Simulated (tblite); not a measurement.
**CH8OSi2 (SMILES C[SiH](O)[SiH3]) at GFN2-xTB**

Aim: the vertical singlet–triplet gap of CH8OSi2 at GFN2-xTB, from 2 runs. 

Program for the calculation: tblite 0.8.0.

20 further runs of the same task are left out: 20 set aside as unsound or not needed.

**1. The molecule**

CH8OSi2 has 12 atoms, charge 0, and is taken as a singlet. As SMILES, `C[SiH](O)[SiH3]`. Geometry: relaxed at PBE0-D4/def2-TZVP. This is one conformer, not always the lowest.

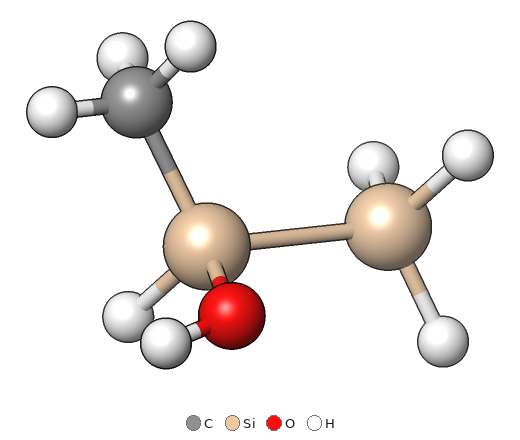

The structure, seen from a chosen angle (carbon grey, silicon light orange, oxygen red, hydrogen white).

**2. Energy and gradient at GFN2-xTB**

File xtb_job.py:

```python
import json
import numpy as np
from tblite.interface import Calculator

symbols = ["C", "Si", "O", "Si", "H", "H", "H", "H", "H", "H", "H", "H"]
numbers = np.array([6, 14, 8, 14, 1, 1, 1, 1, 1, 1, 1, 1])
positions = np.array([  # bohr
    [-2.131800, 2.406188, 0.390606],
    [-0.192374, -0.447865, 1.143473],
    [2.141060, 0.202957, 3.126930],
    [1.737414, -2.100053, -2.479699],
    [-0.974343, 3.890757, -0.456180],
    [-3.022428, 3.171149, 2.091549],
    [-3.635077, 1.919962, -0.942028],
    [-1.907490, -2.388992, 2.275041],
    [1.700565, 0.634003, 4.829573],
    [3.433065, -0.195965, -3.670037],
    [-0.243775, -2.795850, -4.356764],
    [3.240880, -4.400605, -1.888403],
])

tb = Calculator("GFN2-xTB", numbers, positions, charge=0, uhf=0)
tb.set("verbosity", 0)
tb.set("accuracy", 0.1)
tb.add("spin-polarization", 1.0)
res = tb.singlepoint()

print(f"E(total): {res.get('energy') * 2625.4996:.8f} kJ/mol")
eps = np.atleast_2d(res.get("orbital-energies")) * 27.211386
occ = np.atleast_2d(res.get("orbital-occupations"))
filled = occ.sum(axis=0) if eps.shape[0] == 1 else occ[0]
homo = np.nonzero(filled > 0.5)[0].max()
print(f"HOMO {eps[0, homo]:.4f} eV")
if homo + 1 < eps.shape[1]:
    print(f"LUMO {eps[0, homo + 1]:.4f} eV, gap {eps[0, homo + 1] - eps[0, homo]:.4f} eV")
mu = res.get("dipole") * 2.541746
print(f"|mu|: {np.linalg.norm(mu):.4f} D, components " + " ".join(f"{c:.4f}" for c in mu))
q = res.get("charges")
g = res.get("gradient")
print("atom     charge      dE/dx        dE/dy        dE/dz   (Eh/bohr)")
for i, s in enumerate(symbols):
    print(f"{s:<2}{i + 1:<3} {q[i]:9.4f} {g[i, 0]:12.7f} {g[i, 1]:12.7f} {g[i, 2]:12.7f}")
print(f"gradient norm {np.linalg.norm(g):.6f} Eh/bohr")
out = {k: np.asarray(res.get(k)).tolist() for k in ("energy", "gradient", "charges", "dipole", "orbital-energies", "orbital-occupations")}
out.update(symbols=symbols, positions=(positions * 0.529177210903).tolist())
json.dump(out, open("results.json", "w"))
```

Run with:

```
python xtb_job.py
```

Standard output:

```text
E(total): -36154.64340959 kJ/mol
HOMO -9.6214 eV
LUMO -5.1239 eV, gap 4.4975 eV
|mu|: 1.9757 D, components -1.0211 0.8512 1.4616
atom     charge      dE/dx        dE/dy        dE/dz   (Eh/bohr)
C 1     -0.2029    0.0088168   -0.0096705    0.0002620
Si2      0.4461   -0.0155749    0.0206639    0.0033493
O 3     -0.4977    0.0130646    0.0025329    0.0022041
Si4      0.3736   -0.0000009   -0.0035288   -0.0054310
H 5      0.0240    0.0037027    0.0015179   -0.0016011
H 6      0.0204   -0.0002859   -0.0014578    0.0043792
H 7      0.0137   -0.0037279   -0.0030140   -0.0033492
H 8     -0.1178   -0.0033820   -0.0061167   -0.0014159
H 9      0.2924   -0.0033631   -0.0004651    0.0024850
H 10    -0.1091    0.0038663    0.0070509   -0.0008713
H 11    -0.1288   -0.0068722   -0.0012937   -0.0040050
H 12    -0.1139    0.0037565   -0.0062190    0.0039938
gradient norm 0.037654 Eh/bohr
```

Run time: 0.29 s. Hardware: 1 thread of Intel Xeon at 2.70GHz, shared host.

**3. The triplet**

File geom.xyz:

```xyz
12
start geometry
C     -1.128100     1.273300     0.206700
Si    -0.101800    -0.237000     0.605100
O      1.133000     0.107400     1.654700
Si     0.919400    -1.111300    -1.312200
H     -0.515600     2.058900    -0.241400
H     -1.599400     1.678100     1.106800
H     -1.923600     1.016000    -0.498500
H     -1.009400    -1.264200     1.203900
H      0.899900     0.335500     2.555700
H      1.816700    -0.103700    -1.942100
H     -0.129000    -1.479500    -2.305500
H      1.715000    -2.328700    -0.999300
```

File run.py:

```python
# GFN2-xTB energy and gradient
import json
import numpy as np
from tblite.interface import Calculator
from tblite.interface import symbols_to_numbers

symbols = list(map(str, np.loadtxt("geom.xyz", skiprows=2, usecols=0, dtype=str, ndmin=1)))
numbers = np.array(symbols_to_numbers(symbols))
positions = np.loadtxt("geom.xyz", skiprows=2, usecols=(1, 2, 3), ndmin=2) / 0.529177210903

xtb = Calculator("GFN2-xTB", numbers, positions, charge=0, uhf=2)
xtb.set("accuracy", 0.1)
xtb.add("spin-polarization", 1.0)
wfn = xtb.singlepoint()

print(f"E(total): {wfn.get('energy') * 627.5095:.8f} kcal/mol")
eps = np.atleast_2d(wfn.get("orbital-energies")) * 27.211386
occ = np.atleast_2d(wfn.get("orbital-occupations"))
filled = occ.sum(axis=0) if eps.shape[0] == 1 else occ[0]
homo = np.nonzero(filled > 0.5)[0].max()
print("  MO   occupation   energy/eV")
for i in range(max(0, homo - 4), min(eps.shape[1], homo + 5)):
    print(f"{i + 1:4d} {filled[i]:10.4f} {eps[0, i]:12.4f}")
mu = wfn.get("dipole") * 2.541746
print(f"dipole: {np.linalg.norm(mu):.4f} D, components " + " ".join(f"{c:.4f}" for c in mu))
q = wfn.get("charges")
g = wfn.get("gradient")
print("atom     charge      dE/dx        dE/dy        dE/dz   (Eh/bohr)")
for i, s in enumerate(symbols):
    print(f"{s:<2}{i + 1:<3} {q[i]:9.4f} {g[i, 0]:12.7f} {g[i, 1]:12.7f} {g[i, 2]:12.7f}")
print(f"gradient norm {np.linalg.norm(g):.6f} Eh/bohr")
out = {k: np.asarray(wfn.get(k)).tolist() for k in ("energy", "gradient", "charges", "dipole", "orbital-energies", "orbital-occupations")}
out.update(symbols=symbols, positions=(positions * 0.529177210903).tolist())
json.dump(out, open("results.json", "w"))
```

Run with:

```
python run.py
```

Standard output:

```text
------------------------------------------------------------
  cycle        total energy    energy error   density error
------------------------------------------------------------
      1     -13.41761171429  -1.3544472E+01   2.6965683E-01
      2     -13.55169465299  -1.3408294E-01   1.7491921E-01
      3     -13.47511367515   7.6580978E-02   1.4871604E-01
      4     -13.60808184830  -1.3296817E-01   8.3831267E-02
      5     -13.61352973156  -5.4478833E-03   3.3737485E-02
      6     -13.61059499117   2.9347404E-03   3.1254647E-02
      7     -13.61471969700  -4.1247058E-03   9.9960433E-03
      8     -13.61488656345  -1.6686645E-04   8.2229862E-03
      9     -13.61493241485  -4.5851401E-05   6.5588499E-03
     10     -13.61495840300  -2.5988143E-05   4.7877359E-03
     11     -13.61497900823  -2.0605229E-05   3.5908306E-03
     12     -13.61496738572   1.1622502E-05   2.6999553E-03
     13     -13.61498491830  -1.7532576E-05   1.0056692E-03
     14     -13.61498698032  -2.0620170E-06   6.0099466E-04
     15     -13.61498712844  -1.4812195E-07   2.0303316E-04
     16     -13.61498712459   3.8471057E-09   1.0121828E-04
     17     -13.61498714508  -2.0489599E-08   3.9183028E-05
     18     -13.61498714627  -1.1907968E-09   1.4675079E-05
     19     -13.61498714672  -4.5128701E-10   4.9907962E-06
     20     -13.61498714684  -1.1447376E-10   5.1418627E-06
     21     -13.61498714685  -1.3075763E-11   2.0788151E-06
     22     -13.61498714686  -3.8298253E-12   1.1749812E-06
------------------------------------------------------------

 total:                                   0.027 sec
E(total): -8543.53377703 kcal/mol
  MO   occupation   energy/eV
  10     1.0000     -11.2553
  11     1.0000     -11.1742
  12     1.0000     -11.0774
  13     1.0000      -9.6099
  14     0.9968      -5.1392
  15     0.0032      -4.8427
  16     0.0000      -4.4126
  17     0.0000      -3.7917
  18     0.0000      -3.3785
dipole: 2.6606 D, components -1.3107 1.5527 1.7176
atom     charge      dE/dx        dE/dy        dE/dz   (Eh/bohr)
C 1     -0.1904    0.0088596   -0.0101347    0.0101714
Si2      0.4298   -0.0085370    0.0163581    0.0016043
O 3     -0.4933    0.0112024    0.0042491    0.0020219
Si4      0.3087   -0.0002768    0.0205326   -0.0126858
H 5      0.0256    0.0047977    0.0012089   -0.0020274
H 6      0.0167   -0.0028899    0.0026135    0.0040101
H 7      0.0112   -0.0037477   -0.0039125   -0.0035346
H 8     -0.0671   -0.0044989   -0.0040750   -0.0080866
H 9      0.2846   -0.0043972    0.0017849   -0.0018602
H 10    -0.0973   -0.0044779   -0.0064060    0.0121154
H 11    -0.1144    0.0006285   -0.0107661    0.0030473
H 12    -0.1140    0.0033372   -0.0114529   -0.0047759
gradient norm 0.045677 Eh/bohr
```

Run time: 0.33 s. Hardware: 1 thread of Intel Xeon at 2.70GHz, shared host.

**4. What came out**

Level: GFN2-xTB.

| quantity | value |
| --- | --- |
| singlet: total energy | -13.77058 Eh |
| singlet: dipole moment | 1.98 D |
| singlet: HOMO energy | -9.62 eV |
| singlet: LUMO energy | -5.12 eV |
| singlet: HOMO–LUMO gap | 4.50 eV |
| singlet: largest force on an atom | 1.342 eV/Å |
| triplet: total energy | -13.61499 Eh |
| triplet: dipole moment | 2.66 D |
| triplet: HOMO energy (as the program lists it) | -5.14 eV |
| triplet: LUMO energy (as the program lists it) | -4.84 eV |
| triplet: largest force on an atom | 1.241 eV/Å |
| vertical energy of the triplet above the singlet | 4.234 eV |

In words: At this shape the triplet lies 4.23 eV (98 kcal/mol) above the singlet. The largest force (singlet) is 1.34 eV/Å: the shape isn't a stationary point for this species at this level. Mulliken charges (singlet) run from -0.50 on O3 to +0.45 on Si2.
